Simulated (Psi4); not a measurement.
# C$_{3}$H$_{8}$O: single-point calculation

C$_{3}$H$_{8}$O, SMILES CCCO, computed with PBE/def2-SVP, RKS (Psi4 1.11).

The geometry comes from this level: PBE0-D4/def2-TZVP.

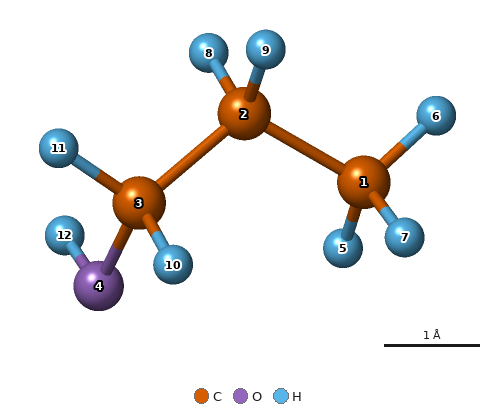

Fig. 1: The input geometry (ball-and-stick view, seen at a tilt; atoms are numbered from 1 in the order of the input). Bond lengths as drawn: C–C 1.52 Å, C–H 1.09 to 1.10 Å, C–O 1.41 Å and H–O 0.96 Å.

Input (c3h8o.inp)
```
memory 1600 mb

molecule {
  C     -1.029700     0.785700     0.588800
  C     -0.257400    -0.508700     0.404700
  C      1.065000    -0.318100    -0.314500
  O      0.920600     0.210100    -1.618000
  H     -1.212200     1.269700    -0.372400
  H     -1.993900     0.610500     1.070800
  H     -0.468300     1.489200     1.210100
  H     -0.864200    -1.232800    -0.154700
  H     -0.055200    -0.973100     1.376600
  H      1.682900     0.404900     0.225900
  H      1.619100    -1.266700    -0.338200
  H      0.411600    -0.415800    -2.139800
  units angstrom
  symmetry c1
}

set basis def2-SVP
set scf_type df
set guess modhuckel

e = energy("pbe")
```

Run on 1 thread of Intel Xeon @ 2.90GHz (Ice Lake), 16 GiB of memory available, shared host.

Launch command:
```bash
psi4 -i c3h8o.inp -o c3h8o.out -n 1
```

The program's output
```
Psi4 1.11 release

   => Loading Basis Set <=

    Name: DEF2-SVP
    Role: ORBITAL
    Keyword: BASIS

         ---------------------------------------------------------
                                   SCF
                              RKS Reference
                        1 Threads,   1525 MiB Core
         ---------------------------------------------------------

  ==> Geometry <==

    Molecular point group: c1
    Full point group: C1

    Geometry (in Angstrom), charge = 0, multiplicity = 1:

       Center              X                  Y                   Z               Mass
    ------------   -----------------  -----------------  -----------------  -----------------
         C           -1.215732186450     0.739871618140     0.869307762651    12.000000000000
         C           -0.443432186450    -0.554528381860     0.685207762651    12.000000000000
         C            0.878967813550    -0.363928381860    -0.033992237349    12.000000000000
         O            0.734567813550     0.164271618140    -1.337492237349    15.994914619570
         H           -1.398232186450     1.223871618140    -0.091892237349     1.007825032230
         H           -2.179932186450     0.564671618140     1.351307762651     1.007825032230
         H           -0.654332186450     1.443371618140     1.490607762651     1.007825032230
         H           -1.050232186450    -1.278628381860     0.125807762651     1.007825032230
         H           -0.241232186450    -1.018928381860     1.657107762651     1.007825032230
         H            1.496867813550     0.359071618140     0.506407762651     1.007825032230
         H            1.433067813550    -1.312528381860    -0.057692237349     1.007825032230
         H            0.225567813550    -0.461628381860    -1.859292237349     1.007825032230

  Running in c1 symmetry.

  Rotational constants: A =      0.48001  B =      0.16934  C =      0.14449 [cm^-1]
  Rotational constants: A =  14390.42244  B =   5076.64041  C =   4331.64966 [MHz]
  Nuclear repulsion =  132.919230487678902

  Charge       = 0
  Multiplicity = 1
  Electrons    = 34
  Nalpha       = 17
  Nbeta        = 17

  ==> Algorithm <==

  SCF Algorithm Type is DF.
  DIIS enabled.
  MOM disabled.
  Fractional occupation disabled.
  Guess Type is MODHUCKEL.
  Energy threshold   = 1.00e-06
  Density threshold  = 1.00e-06
  Integral threshold = 1.00e-12

  ==> Primary Basis <==

  Basis Set: DEF2-SVP
    Blend: DEF2-SVP
    Number of shells: 48
    Number of basis functions: 96
    Number of Cartesian functions: 100
    Spherical Harmonics?: true
    Max angular momentum: 2

  ==> DFT Potential <==

   => LibXC <=

    Version 7.1.2

   => Composite Functional: PBE <=

    PBE GGA Exchange-Correlation Functional

    Deriv               =              1
    GGA                 =           TRUE
    Meta                =          FALSE

    Exchange Hybrid     =          FALSE
    MP2 Hybrid          =          FALSE

   => Exchange Functionals <=

    1.0000     XC_GGA_X_PBE

   => Correlation Functionals <=

    1.0000     XC_GGA_C_PBE

   => LibXC Density Thresholds  <==

    XC_GGA_C_PBE:  1.00E-12
    XC_GGA_X_PBE:  1.00E-15

   => Molecular Quadrature <=

    Radial Scheme          =       TREUTLER
    Pruning Scheme         =           NONE
    Nuclear Scheme         =       TREUTLER

    Blocking Scheme        =         OCTREE
    BS radius alpha        =              1
    Pruning alpha          =              1
    Radial Points          =             75
    Spherical Points       =            302
    Total Points           =         256114
    Total Blocks           =           1958
    Max Points             =            256
    Max Functions          =             96
    Weights Tolerance      =       1.00E-15

   => Loading Basis Set <=

    Name: (DEF2-SVP AUX)
    Role: JKFIT
    Keyword: DF_BASIS_SCF

  ==> Integral Setup <==

  DFHelper Memory: AOs need 0.034 GiB; user supplied 0.508 GiB.
  SCF_SUBTYPE=INCORE selected. In-core MEM_DF algorithm will be used.
  Using in-core AOs.

  ==> MemDFJK: Density-Fitted J/K Matrices <==

    J tasked:                   Yes
    K tasked:                    No
    wK tasked:                   No
    Memory [MiB]:               519
    Algorithm:                 Core
    Schwarz Cutoff:           1E-12
    Mask sparsity (%):       0.2387
    Fitting Condition:        1E-10

   => Auxiliary Basis Set <=

  Basis Set: (DEF2-SVP AUX)
    Blend: DEF2-UNIVERSAL-JKFIT
    Number of shells: 148
    Number of basis functions: 446
    Number of Cartesian functions: 520
    Spherical Harmonics?: true
    Max angular momentum: 4

  Cached 100.0% of DFT collocation blocks in 0.610 [GiB].

  Minimum eigenvalue in the overlap matrix is 2.7093567574E-03.
  Reciprocal condition number of the overlap matrix is 4.2624054292E-04.
    Using symmetric orthogonalization.

  ==> Pre-Iterations <==

   -------------------------------------------------------
    Irrep   Nso     Nmo     Nalpha   Nbeta   Ndocc  Nsocc
   -------------------------------------------------------
     A         96      96      17      17      17       0
   -------------------------------------------------------
    Total      96      96      17      17      17       0
   -------------------------------------------------------

  ==> Iterations <==

                           Total Energy        Delta E     RMS |[F,P]|

   @DF-RKS iter   1:  -192.70126363868593   -1.92701e+02   1.95276e-02 ADIIS/DIIS
   @DF-RKS iter   2:  -192.69418946866506    7.07417e-03   1.72653e-02 ADIIS/DIIS
   @DF-RKS iter   3:  -193.63231823250226   -9.38129e-01   9.07766e-03 ADIIS/DIIS
   @DF-RKS iter   4:  -193.92098447751673   -2.88666e-01   2.93910e-03 ADIIS/DIIS
   @DF-RKS iter   5:  -193.94481474040197   -2.38303e-02   1.19716e-03 ADIIS/DIIS
   @DF-RKS iter   6:  -193.95073765346399   -5.92291e-03   1.57311e-04 ADIIS/DIIS
   @DF-RKS iter   7:  -193.95084329627869   -1.05643e-04   3.69276e-05 DIIS
   @DF-RKS iter   8:  -193.95084875590052   -5.45962e-06   1.29372e-05 DIIS
   @DF-RKS iter   9:  -193.95084947197805   -7.16078e-07   1.93861e-06 DIIS
   @DF-RKS iter  10:  -193.95084948958393   -1.76059e-08   2.99359e-07 DIIS
  Energy and wave function converged.

  ==> Post-Iterations <==

   Electrons on quadrature grid:
      Ntotal   =   34.0000324175 ; deviation = 3.242e-05

    Orbital Energies [Eh]
    ---------------------

    Doubly Occupied:

       1A    -18.744980     2A     -9.930343     3A     -9.890900
       4A     -9.881019     5A     -0.915166     6A     -0.697166
       7A     -0.601933     8A     -0.530139     9A     -0.437675
      10A     -0.411005    11A     -0.401576    12A     -0.353631
      13A     -0.322916    14A     -0.315710    15A     -0.292927
      16A     -0.266853    17A     -0.213892

    Virtual:

      18A      0.027920    19A      0.061689    20A      0.082607
      21A      0.084842    22A      0.111034    23A      0.113547
      24A      0.131866    25A      0.140728    26A      0.181291
      27A      0.190990    28A      0.226542    29A      0.377101
      30A      0.395914    31A      0.402793    32A      0.436889
      33A      0.462583    34A      0.537705    35A      0.558570
      36A      0.579482    37A      0.593015    38A      0.614269
      39A      0.622106    40A      0.628144    41A      0.640786
      42A      0.649432    43A      0.652281    44A      0.663588
      45A      0.669120    46A      0.703699    47A      0.860588
      48A      0.946316    49A      0.969134    50A      0.992144
      51A      1.046882    52A      1.111062    53A      1.190032
      54A      1.283547    55A      1.302788    56A      1.318870
      57A      1.418453    58A      1.483679    59A      1.496613
      60A      1.530358    61A      1.585560    62A      1.668874
      63A      1.697157    64A      1.717603    65A      1.738765
      66A      1.760873    67A      1.763108    68A      1.788157
      69A      1.794714    70A      1.820046    71A      1.823975
      72A      1.869747    73A      1.930889    74A      1.973654
      75A      2.037452    76A      2.135975    77A      2.152132
      78A      2.234959    79A      2.283391    80A      2.336489
      81A      2.366562    82A      2.481007    83A      2.483153
      84A      2.515023    85A      2.626747    86A      2.733100
      87A      2.804236    88A      2.815498    89A      2.854036
      90A      2.886776    91A      2.926243    92A      2.961306
      93A      3.034042    94A      3.070229    95A      3.266561
      96A      3.674638

    Final Occupation by Irrep:
              A
    DOCC [    17 ]
    NA   [    17 ]
    NB   [    17 ]

  @DF-RKS Final Energy:  -193.95084948958393

   => Energetics <=

    Nuclear Repulsion Energy =            132.9192304876789024
    One-Electron Energy =                -525.6063361418871409
    Two-Electron Energy =                 226.3368396005102454
    DFT Exchange-Correlation Energy =     -27.6005834358859126
    Empirical Dispersion Energy =           0.0000000000000000
    VV10 Nonlocal Energy =                  0.0000000000000000
    Total Energy =                       -193.9508494895839306

Computation Completed

Properties will be evaluated at   0.000000,   0.000000,   0.000000 [a0]

Properties computed using the SCF density matrix

 Multipole Moments:

 ------------------------------------------------------------------------------------
     Multipole            Electronic (a.u.)      Nuclear  (a.u.)        Total (a.u.)
 ------------------------------------------------------------------------------------

 L = 1.  Multiply by 2.5417464519 to convert [e a0] to [Debye]
 Dipole X            :          1.9626420           -2.2168270           -0.2541850
 Dipole Y            :         -0.0660231           -0.4498776           -0.5159007
 Dipole Z            :         -2.7930558            2.9206925            0.1276367
 Magnitude           :                                                    0.5891135

 ------------------------------------------------------------------------------------

	total time  =          8 seconds =       0.13 minutes

    Psi4 run time: 0:00:07.68
```

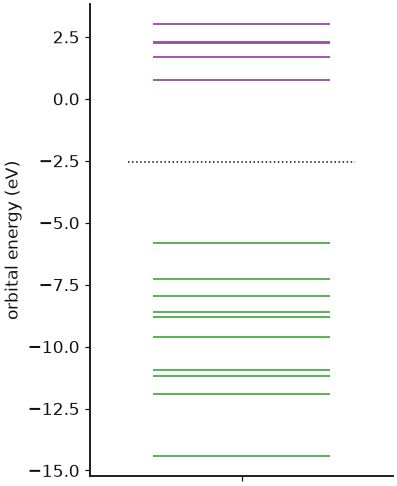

Fig. 2: Orbital energies near the frontier; the dotted line parts filled from empty levels, and levels within 0.02 eV of each other stand side by side. Highest filled −5.82 eV, lowest empty 0.76 eV, 6.58 eV apart.

Key numbers

- outcome: converged
- total energy: −193.950849 hartree
- basis functions: 96
- HOMO: −5.82 eV
- LUMO: 0.76 eV
- dipole moment: 1.50 D
- wall time: 8.7 s
- peak memory: 0.87 GiB
